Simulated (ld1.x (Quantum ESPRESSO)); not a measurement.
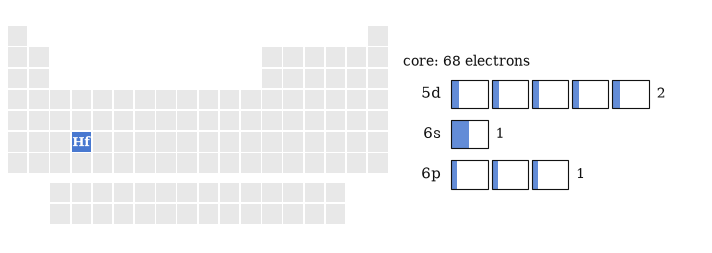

Left, the place of hafnium in the periodic table; right, the valence shells of the reference configuration: a box for each of the 2l + 1 orbitals, shaded by the share of the shell that is filled, with the electron count at the right.

# Run report: Hf, pseudopotential generation (part 1 of 2)

- system: hafnium (Hf, Z = 72), core [Xe] 4f14, reference valence 5d2 6s1 6p1, valence charge 4.
- method: ultrasoft potential, LDA (PZ), fully relativistic, made with ld1.x (Quantum ESPRESSO) 7.5

**The input**
```
 &input
   title='Hf', zed=72., rel=2, dft='PZ', iswitch=3,
   config='[Xe] 4f14 5d2 5f-2 6s1 6p1', rel_dist='average',
   nld=7, rlderiv=4.65, eminld=-2.0, emaxld=5.0, deld=0.02
 /
 &inputp
   pseudotype=3, tm=.true., lloc=-1, rcloc=2.10,
   nlcc=.true., rcore=2.30,
   file_pseudopw='Hf.UPF', file_wfcaegen='ae.wfc', file_wfcncgen='nc.wfc', file_beta='beta', file_chi='chi', file_wfcusgen='us.wfc'
 /
8
6S  1  0   1.00   0.00  2.35  3.05  0.0
6S  1  0   0.00   0.85  2.35  3.05  0.0
6P  2  1   1.00   0.00  3.25  4.30  0.0
6P  2  1   0.00   0.95  3.25  4.30  0.0
5D  3  2   2.00   0.00  2.00  2.75  0.0
5D  3  2   0.00   0.55  2.00  2.75  0.0
5F  4  3  -2.00   0.10  3.45  3.90  0.0
5F  4  3  -2.00   2.85  3.45  3.90  0.0
 &test
   configts(1)='5d2 6s1 6p1'
 /
```

**Input of the test run**
```
 &input
   title='Hf', zed=72., rel=2, dft='PZ', iswitch=2,
   config='[Xe] 4f14 5d2 5f-2 6s1 6p1', rel_dist='average'
 /
 &test
   file_pseudo='Hf.UPF', nconf=8,
   configts(1)='5d2 6s1 6p1',
   configts(2)='5d2 6s2 6p0',
   configts(3)='5d2 6s1 6p0',
   configts(4)='5d2 6s0 6p0',
   configts(5)='5d3 6s1 6p0',
   configts(6)='5d2 6s1.5 6p0',
   configts(7)='5d3 6s0 6p0',
   configts(8)='5d1 6s2 6p0'
 /
```

Launched with:
```bash
ld1.x < Hf.in > Hf.out
```

**Output**
```
     Program LD1 v.7.5
     --------------------------- All-electron run ----------------------------

     Hf
     dirac relativistic calculation

     atomic number is 72.00
     dft =PZ   lsd =0 sic =0 latt =0  beta=0.20 tr2=1.0E-14
     Exchange-correlation= PZ
                           (   1   1   0   0   0   0   0)
     mesh =1271 r(mesh) =  99.31870 a.u. xmin = -7.00 dx = 0.01250
     1 Ry =  13.60569312 eV, c = 137.03599908

     n l j   nl                  e(Ry)          e(Ha)          e(eV)
     Spin orbit split results
     1 0 0.5 1S 1( 2.00)     -4788.1915     -2394.0957    -65146.6637
     2 0 0.5 2S 1( 2.00)      -818.5217      -409.2609    -11136.5557
     2 1 0.5 2P 1( 2.00)      -781.9742      -390.9871    -10639.3011
     2 1 1.5 2P 1( 4.00)      -694.4646      -347.2323     -9448.6728
     3 0 0.5 3S 1( 2.00)      -186.5346       -93.2673     -2537.9328
     3 1 0.5 3P 1( 2.00)      -170.3048       -85.1524     -2317.1149
     3 1 1.5 3P 1( 4.00)      -151.5567       -75.7784     -2062.0340
     4 0 0.5 4S 1( 2.00)       -37.6154       -18.8077      -511.7833
     4 1 0.5 4P 1( 2.00)       -30.9693       -15.4846      -421.3583
     4 1 1.5 4P 1( 4.00)       -26.6620       -13.3310      -362.7551
     3 2 1.5 3D 1( 4.00)      -124.0033       -62.0017     -1687.1512
     3 2 2.5 3D 1( 6.00)      -119.9111       -59.9556     -1631.4737
     5 0 0.5 5S 1( 2.00)        -5.0332        -2.5166       -68.4796
     5 1 0.5 5P 1( 2.00)        -3.1457        -1.5729       -42.7997
     5 1 1.5 5P 1( 4.00)        -2.5687        -1.2844       -34.9490
     4 2 1.5 4D 1( 4.00)       -15.7222        -7.8611      -213.9108
     4 2 2.5 4D 1( 6.00)       -14.9334        -7.4667      -203.1788
     4 3 2.5 4F 1( 6.00)        -1.4272        -0.7136       -19.4183
     4 3 3.5 4F 1( 8.00)        -1.2987        -0.6494       -17.6704
     5 2 1.5 5D 1( 0.80)        -0.3215        -0.1607        -4.3739
     5 2 2.5 5D 1( 1.20)        -0.2858        -0.1429        -3.8887
     6 0 0.5 6S 1( 1.00)        -0.4547        -0.2274        -6.1871
     6 1 0.5 6P 1( 0.33)        -0.1831        -0.0915        -2.4909
     6 1 1.5 6P 1( 0.67)        -0.1492        -0.0746        -2.0297
     Averaged results
     1 0     1S 1( 2.00)     -4788.1915     -2394.0957    -65146.6637
     2 0     2S 1( 2.00)      -818.5217      -409.2609    -11136.5557
     2 1     2P 1( 6.00)      -723.6345      -361.8172     -9845.5489
     3 0     3S 1( 2.00)      -186.5346       -93.2673     -2537.9328
     3 1     3P 1( 6.00)      -157.8061       -78.9030     -2147.0610
     4 0     4S 1( 2.00)       -37.6154       -18.8077      -511.7833
     4 1     4P 1( 6.00)       -28.0978       -14.0489      -382.2895
     3 2     3D 1(10.00)      -121.5480       -60.7740     -1653.7447
     5 0     5S 1( 2.00)        -5.0332        -2.5166       -68.4796
     5 1     5P 1( 6.00)        -2.7610        -1.3805       -37.5659
     4 2     4D 1(10.00)       -15.2489        -7.6244      -207.4716
     4 3     4F 1(14.00)        -1.3538        -0.6769       -18.4195
     5 2     5D 1( 2.00)        -0.3001        -0.1500        -4.0828
     6 0     6S 1( 1.00)        -0.4547        -0.2274        -6.1871
     6 1     6P 1( 1.00)        -0.1605        -0.0802        -2.1835

     final scf error:  9.4E-15 reached in  29 iterations

     Etot =  -30177.002149 Ry,  -15088.501075 Ha, -410579.030616 eV

     Ekin =   33754.481090 Ry,   16877.240545 Ha,  459253.111232 eV
     Encl =  -75170.468220 Ry,  -37585.234110 Ha,-1022746.322519 eV
     Eh   =   11840.018552 Ry,    5920.009276 Ha,  161091.658986 eV
     Exc  =    -601.033570 Ry,    -300.516785 Ha,   -8177.478315 eV

     normalization and overlap integrals

     s(1S/1S) =  1.000000  <r> =   0.0190  <r2> =    0.0005  r(max) =   0.0120
     s(2S/2S) =  1.000000  <r> =   0.0798  <r2> =    0.0076  r(max) =   0.0679
     s(2P/2P) =  1.000000  <r> =   0.0661  <r2> =    0.0054  r(max) =   0.0516
     s(2P/2P) =  1.000000  <r> =   0.0739  <r2> =    0.0066  r(max) =   0.0577
     s(3S/3S) =  1.000000  <r> =   0.2084  <r2> =    0.0498  r(max) =   0.1917
     s(3P/3P) =  1.000000  <r> =   0.1982  <r2> =    0.0458  r(max) =   0.1801
     s(3P/3P) =  1.000000  <r> =   0.2126  <r2> =    0.0524  r(max) =   0.1941
     s(4S/4S) =  1.000000  <r> =   0.4684  <r2> =    0.2480  r(max) =   0.4375
     s(4P/4P) =  1.000000  <r> =   0.4747  <r2> =    0.2569  r(max) =   0.4375
     s(4P/4P) =  1.000000  <r> =   0.5079  <r2> =    0.2937  r(max) =   0.4657
     s(3D/3D) =  1.000000  <r> =   0.1864  <r2> =    0.0408  r(max) =   0.1531
     s(3D/3D) =  1.000000  <r> =   0.1908  <r2> =    0.0427  r(max) =   0.1570
     s(5S/5S) =  1.000000  <r> =   1.1353  <r2> =    1.4515  r(max) =   1.0109
     s(5P/5P) =  1.000000  <r> =   1.2656  <r2> =    1.8217  r(max) =   1.1033
     s(5P/5P) =  1.000000  <r> =   1.3769  <r2> =    2.1590  r(max) =   1.1893
     s(4D/4D) =  1.000000  <r> =   0.5287  <r2> =    0.3247  r(max) =   0.4657
     s(4D/4D) =  1.000000  <r> =   0.5403  <r2> =    0.3390  r(max) =   0.4775
     s(4F/4F) =  1.000000  <r> =   0.6705  <r2> =    0.5821  r(max) =   0.4486
     s(4F/4F) =  1.000000  <r> =   0.6833  <r2> =    0.6072  r(max) =   0.4542
     s(5D/5D) =  1.000000  <r> =   2.3266  <r2> =    6.6673  r(max) =   1.6460
     s(5D/5D) =  1.000000  <r> =   2.4360  <r2> =    7.3373  r(max) =   1.7089
     s(6S/6S) =  1.000000  <r> =   3.3494  <r2> =   12.7767  r(max) =   2.8175
     s(6P/6P) =  1.000000  <r> =   4.5120  <r2> =   23.5429  r(max) =   3.6632
     s(6P/6P) =  1.000000  <r> =   4.9550  <r2> =   28.3657  r(max) =   4.0484

     ------------------------ End of All-electron run ------------------------

     --------------------- Generating US pseudopotential ---------------------

      Generating local potential from pseudized AE potential:
      Matching radius rcloc =   2.1000

      Local pseudo, rcloc= 2.113 Estimated cut-off energy=     5.54 Ry

      Computing core charge for nlcc:

       r > 2.31 : true rho core
       r < 2.31 : rho core = a sin(br)/r    a=   1.05  b=   1.20

      Integrated core pseudo-charge :   2.46

     Fully relativistic calculation: |psi|^2

     Wfc 6S LC norm =  0.99995680 SC norm =  0.00004275 missing  0.00000045

     Wfc 6P LC norm =  0.99997725 SC norm =  0.00002265 missing  0.00000010

     Wfc 6P LC norm =  0.99998115 SC norm =  0.00001736 missing  0.00000149

     Wfc 5D LC norm =  0.99990674 SC norm =  0.00009324 missing  0.00000001

     Wfc 5D LC norm =  0.99991463 SC norm =  0.00008502 missing  0.00000035

      Wfc   6S  rcut= 2.336  Using Troullier-Martins method
      Wfc-us  6S rcutus= 3.075  Estimated cut-off energy=     4.85 Ry

      Wfc   6S  rcut= 2.336  Using Troullier-Martins method
      Wfc-us  6S rcutus= 3.075  Estimated cut-off energy=     7.77 Ry

      Wfc   6P  rcut= 3.233  Using Troullier-Martins method
      Wfc-us  6P rcutus= 4.256  Estimated cut-off energy=     4.25 Ry

      Wfc   6P  rcut= 3.233  Using Troullier-Martins method
      Wfc-us  6P rcutus= 4.256  Estimated cut-off energy=     4.17 Ry

      Wfc   6P  rcut= 3.233  Using Troullier-Martins method
      Wfc-us  6P rcutus= 4.256  Estimated cut-off energy=     8.35 Ry

      Wfc   6P  rcut= 3.233  Using Troullier-Martins method
      Wfc-us  6P rcutus= 4.256  Estimated cut-off energy=     7.83 Ry

      Wfc   5D  rcut= 2.010  Using Troullier-Martins method
      Wfc-us  5D rcutus= 2.782  Estimated cut-off energy=    14.96 Ry

      Wfc   5D  rcut= 2.010  Using Troullier-Martins method
      Wfc-us  5D rcutus= 2.782  Estimated cut-off energy=    14.90 Ry

      Wfc   5D  rcut= 2.010  Using Troullier-Martins method
      Wfc-us  5D rcutus= 2.782  Estimated cut-off energy=    24.73 Ry

      Wfc   5D  rcut= 2.010  Using Troullier-Martins method
      Wfc-us  5D rcutus= 2.782  Estimated cut-off energy=    23.76 Ry

      Wfc   5F  rcut= 3.485  Using Troullier-Martins method
      Wfc-us  5F rcutus= 3.948  Estimated cut-off energy=     9.06 Ry

      Wfc   5F  rcut= 3.485  Using Troullier-Martins method
      Wfc-us  5F rcutus= 3.948  Estimated cut-off energy=     9.06 Ry

      Wfc   5F  rcut= 3.485  Using Troullier-Martins method
      Wfc-us  5F rcutus= 3.948  Estimated cut-off energy=     9.45 Ry

      Wfc   5F  rcut= 3.485  Using Troullier-Martins method
      Wfc-us  5F rcutus= 3.948  Estimated cut-off energy=     9.41 Ry

     ------------------- End of pseudopotential generation -------------------

     --------------------------- All-electron run ----------------------------

     Hf
     dirac relativistic calculation

     atomic number is 72.00
     dft =PZ   lsd =0 sic =0 latt =0  beta=0.20 tr2=1.0E-14
     Exchange-correlation= PZ
                           (   1   1   0   0   0   0   0)
     mesh =1271 r(mesh) =  99.31870 a.u. xmin = -7.00 dx = 0.01250
     1 Ry =  13.60569312 eV, c = 137.03599908

     n l j   nl                  e(Ry)          e(Ha)          e(eV)
     Spin orbit split results
     1 0 0.5 1S 1( 2.00)     -4788.1915     -2394.0957    -65146.6637
     2 0 0.5 2S 1( 2.00)      -818.5217      -409.2609    -11136.5557
     2 1 0.5 2P 1( 2.00)      -781.9742      -390.9871    -10639.3011
     2 1 1.5 2P 1( 4.00)      -694.4646      -347.2323     -9448.6728
     3 0 0.5 3S 1( 2.00)      -186.5346       -93.2673     -2537.9328
     3 1 0.5 3P 1( 2.00)      -170.3048       -85.1524     -2317.1149
     3 1 1.5 3P 1( 4.00)      -151.5567       -75.7784     -2062.0340
     4 0 0.5 4S 1( 2.00)       -37.6154       -18.8077      -511.7833
     4 1 0.5 4P 1( 2.00)       -30.9693       -15.4846      -421.3583
     4 1 1.5 4P 1( 4.00)       -26.6620       -13.3310      -362.7551
     3 2 1.5 3D 1( 4.00)      -124.0033       -62.0017     -1687.1512
     3 2 2.5 3D 1( 6.00)      -119.9111       -59.9556     -1631.4737
     5 0 0.5 5S 1( 2.00)        -5.0332        -2.5166       -68.4796
     5 1 0.5 5P 1( 2.00)        -3.1457        -1.5729       -42.7997
     5 1 1.5 5P 1( 4.00)        -2.5687        -1.2844       -34.9490
     4 2 1.5 4D 1( 4.00)       -15.7222        -7.8611      -213.9108
     4 2 2.5 4D 1( 6.00)       -14.9334        -7.4667      -203.1788
     4 3 2.5 4F 1( 6.00)        -1.4272        -0.7136       -19.4183
     4 3 3.5 4F 1( 8.00)        -1.2987        -0.6494       -17.6704
     5 2 1.5 5D 1( 0.80)        -0.3215        -0.1607        -4.3739
     5 2 2.5 5D 1( 1.20)        -0.2858        -0.1429        -3.8887
     6 0 0.5 6S 1( 1.00)        -0.4547        -0.2274        -6.1871
     6 1 0.5 6P 1( 0.33)        -0.1831        -0.0915        -2.4909
     6 1 1.5 6P 1( 0.67)        -0.1492        -0.0746        -2.0297
     Averaged results
     1 0     1S 1( 2.00)     -4788.1915     -2394.0957    -65146.6637
     2 0     2S 1( 2.00)      -818.5217      -409.2609    -11136.5557
     2 1     2P 1( 6.00)      -723.6345      -361.8172     -9845.5489
     3 0     3S 1( 2.00)      -186.5346       -93.2673     -2537.9328
     3 1     3P 1( 6.00)      -157.8061       -78.9030     -2147.0610
     4 0     4S 1( 2.00)       -37.6154       -18.8077      -511.7833
     4 1     4P 1( 6.00)       -28.0978       -14.0489      -382.2895
     3 2     3D 1(10.00)      -121.5480       -60.7740     -1653.7447
     5 0     5S 1( 2.00)        -5.0332        -2.5166       -68.4796
     5 1     5P 1( 6.00)        -2.7610        -1.3805       -37.5659
     4 2     4D 1(10.00)       -15.2489        -7.6244      -207.4716
     4 3     4F 1(14.00)        -1.3538        -0.6769       -18.4195
     5 2     5D 1( 2.00)        -0.3001        -0.1500        -4.0828
     6 0     6S 1( 1.00)        -0.4547        -0.2274        -6.1871
     6 1     6P 1( 1.00)        -0.1605        -0.0802        -2.1835

     final scf error:  9.4E-15 reached in  29 iterations

     Etot =  -30177.002149 Ry,  -15088.501075 Ha, -410579.030616 eV

     Ekin =   33754.481090 Ry,   16877.240545 Ha,  459253.111232 eV
     Encl =  -75170.468220 Ry,  -37585.234110 Ha,-1022746.322519 eV
     Eh   =   11840.018552 Ry,    5920.009276 Ha,  161091.658986 eV
     Exc  =    -601.033570 Ry,    -300.516785 Ha,   -8177.478315 eV

     normalization and overlap integrals

     s(1S/1S) =  1.000000  <r> =   0.0190  <r2> =    0.0005  r(max) =   0.0120
     s(2S/2S) =  1.000000  <r> =   0.0798  <r2> =    0.0076  r(max) =   0.0679
     s(2P/2P) =  1.000000  <r> =   0.0661  <r2> =    0.0054  r(max) =   0.0516
     s(2P/2P) =  1.000000  <r> =   0.0739  <r2> =    0.0066  r(max) =   0.0577
     s(3S/3S) =  1.000000  <r> =   0.2084  <r2> =    0.0498  r(max) =   0.1917
     s(3P/3P) =  1.000000  <r> =   0.1982  <r2> =    0.0458  r(max) =   0.1801
     s(3P/3P) =  1.000000  <r> =   0.2126  <r2> =    0.0524  r(max) =   0.1941
     s(4S/4S) =  1.000000  <r> =   0.4684  <r2> =    0.2480  r(max) =   0.4375
     s(4P/4P) =  1.000000  <r> =   0.4747  <r2> =    0.2569  r(max) =   0.4375
     s(4P/4P) =  1.000000  <r> =   0.5079  <r2> =    0.2937  r(max) =   0.4657
     s(3D/3D) =  1.000000  <r> =   0.1864  <r2> =    0.0408  r(max) =   0.1531
     s(3D/3D) =  1.000000  <r> =   0.1908  <r2> =    0.0427  r(max) =   0.1570
     s(5S/5S) =  1.000000  <r> =   1.1353  <r2> =    1.4515  r(max) =   1.0109
     s(5P/5P) =  1.000000  <r> =   1.2656  <r2> =    1.8217  r(max) =   1.1033
     s(5P/5P) =  1.000000  <r> =   1.3769  <r2> =    2.1590  r(max) =   1.1893
     s(4D/4D) =  1.000000  <r> =   0.5287  <r2> =    0.3247  r(max) =   0.4657
     s(4D/4D) =  1.000000  <r> =   0.5403  <r2> =    0.3390  r(max) =   0.4775
     s(4F/4F) =  1.000000  <r> =   0.6705  <r2> =    0.5821  r(max) =   0.4486
     s(4F/4F) =  1.000000  <r> =   0.6833  <r2> =    0.6072  r(max) =   0.4542
     s(5D/5D) =  1.000000  <r> =   2.3266  <r2> =    6.6673  r(max) =   1.6460
     s(5D/5D) =  1.000000  <r> =   2.4360  <r2> =    7.3373  r(max) =   1.7089
     s(6S/6S) =  1.000000  <r> =   3.3494  <r2> =   12.7767  r(max) =   2.8175
     s(6P/6P) =  1.000000  <r> =   4.5120  <r2> =   23.5429  r(max) =   3.6632
     s(6P/6P) =  1.000000  <r> =   4.9550  <r2> =   28.3657  r(max) =   4.0484

     ------------------------ End of All-electron run ------------------------

     Computing logarithmic derivative in   4.67441
     Computing logarithmic derivative in   4.67441
     Computing the partial wave expansion
     R is outside the sphere for l=    0 j= 0.50
     R is outside the sphere for l=    0 j= 0.50
     R is outside the sphere for l=    1 j= 0.50
     R is outside the sphere for l=    1 j= 0.50
     R is outside the sphere for l=    1 j= 1.50
     R is outside the sphere for l=    1 j= 1.50
     R is outside the sphere for l=    2 j= 1.50
     R is outside the sphere for l=    2 j= 1.50
     R is outside the sphere for l=    2 j= 2.50
     R is outside the sphere for l=    2 j= 2.50
     R is outside the sphere for l=    3 j= 2.50
     R is outside the sphere for l=    3 j= 2.50
     R is outside the sphere for l=    3 j= 3.50
     R is outside the sphere for l=    3 j= 3.50

     ---------------------- Testing the pseudopotential ----------------------

     Hf
     dirac relativistic calculation

     atomic number is 72.00   valence charge is  4.00
     dft =PZ   lsd =0 sic =0 latt =0  beta=0.20 tr2=1.0E-14
     mesh =1271 r(mesh) =  99.31870 xmin = -7.00 dx = 0.01250

     n l  j  nl             e AE (Ry)       e PS (Ry)    De AE-PS (Ry)
     3 2 1.5 5D   1( 0.80)       -0.32147       -0.32147       -0.00000
     3 2 2.5 5D   1( 1.20)       -0.28582       -0.28582        0.00000
     1 0 0.5 6S   1( 1.00)       -0.45474       -0.45474        0.00000
     2 1 0.5 6P   1( 0.33)       -0.18308       -0.18308        0.00000
     2 1 1.5 6P   1( 0.67)       -0.14918       -0.14918        0.00000

     eps = 1.0E-16  iter =  3

     Etot =  -30177.002149 Ry,  -15088.501075 Ha, -410579.030616 eV
     Etotps =    -6.951689 Ry,      -3.475844 Ha,     -94.582542 eV

     Ekin =       3.540925 Ry,       1.770463 Ha,      48.176745 eV
     Encl =     -13.478150 Ry,      -6.739075 Ha,    -183.379571 eV
     Ehrt =       4.555089 Ry,       2.277544 Ha,      61.975142 eV
     Ecxc =      -3.513541 Ry,      -1.756770 Ha,     -47.804158 eV
     (Ecc =      -1.469597 Ry,      -0.734798 Ha,     -19.994881 eV)
     Epseu=       1.943988 Ry,       0.971994 Ha,      26.449299 eV

     ---------------------- End of pseudopotential test ----------------------
```

**Output of the test run (extracts)**
```
     ---------------------- Testing the pseudopotential ----------------------

     Hf
     dirac relativistic calculation

     atomic number is 72.00   valence charge is  4.00
     dft =PZ   lsd =0 sic =0 latt =0  beta=0.20 tr2=1.0E-14
     mesh =1271 r(mesh) =  99.31870 xmin = -7.00 dx = 0.01250

     n l  j  nl             e AE (Ry)       e PS (Ry)    De AE-PS (Ry)
     3 2 1.5 5D   1( 0.80)       -0.32147       -0.32147       -0.00000
     3 2 2.5 5D   1( 1.20)       -0.28582       -0.28582        0.00000
     1 0 0.5 6S   1( 1.00)       -0.45474       -0.45474        0.00000
     2 1 0.5 6P   1( 0.33)       -0.18308       -0.18308        0.00000
     2 1 1.5 6P   1( 0.67)       -0.14918       -0.14918        0.00000

     eps = 1.0E-16  iter =  3

     Etot =  -30177.002149 Ry,  -15088.501075 Ha, -410579.030615 eV
     Etotps =    -6.951689 Ry,      -3.475844 Ha,     -94.582542 eV

     Ekin =       3.540925 Ry,       1.770463 Ha,      48.176745 eV
     Encl =     -13.478150 Ry,      -6.739075 Ha,    -183.379571 eV
     Ehrt =       4.555089 Ry,       2.277544 Ha,      61.975142 eV
     Ecxc =      -3.513541 Ry,      -1.756770 Ha,     -47.804158 eV
     (Ecc =      -1.469597 Ry,      -0.734798 Ha,     -19.994881 eV)
     Epseu=       1.943988 Ry,       0.971994 Ha,      26.449299 eV

     ---------------------- End of pseudopotential test ----------------------

     ---------------------- Testing the pseudopotential ----------------------

     Hf
     dirac relativistic calculation

     atomic number is 72.00   valence charge is  4.00
     dft =PZ   lsd =0 sic =0 latt =0  beta=0.20 tr2=1.0E-14
     mesh =1271 r(mesh) =  99.31870 xmin = -7.00 dx = 0.01250

     n l  j  nl             e AE (Ry)       e PS (Ry)    De AE-PS (Ry)
     3 2 1.5 5D   1( 0.80)       -0.23191       -0.23051       -0.00140
     3 2 2.5 5D   1( 1.20)       -0.19846       -0.19725       -0.00122
     1 0 0.5 6S   1( 2.00)       -0.38729       -0.38734        0.00004
     2 1 0.5 6P   1( 0.00)       -0.13016       -0.13053        0.00038
     2 1 1.5 6P   1( 0.00)       -0.10006       -0.10052        0.00045

     eps = 3.1E-16  iter =  7

     Etot =  -30177.287522 Ry,  -15088.643761 Ha, -410582.913304 eV
     Etotps =    -7.236840 Ry,      -3.618420 Ha,     -98.462228 eV
     dEtot_ae =      -0.285372 Ry
     dEtot_ps =      -0.285152 Ry,   Delta E=      -0.000221 Ry

     Ekin =       3.295456 Ry,       1.647728 Ha,      44.836959 eV
     Encl =     -13.919710 Ry,      -6.959855 Ha,    -189.387304 eV
     Ehrt =       4.883313 Ry,       2.441656 Ha,      66.440856 eV
     Ecxc =      -3.628477 Ry,      -1.814238 Ha,     -49.367939 eV
     (Ecc =      -1.469597 Ry,      -0.734798 Ha,     -19.994881 eV)
     Epseu=       2.132578 Ry,       1.066289 Ha,      29.015201 eV

     ---------------------- End of pseudopotential test ----------------------
```

(Continued in part 2.) Outcome of the run: generated, with a ghost state.

Timing: the run behind this took 3.7 s (wall time) on one thread (processor not recorded).
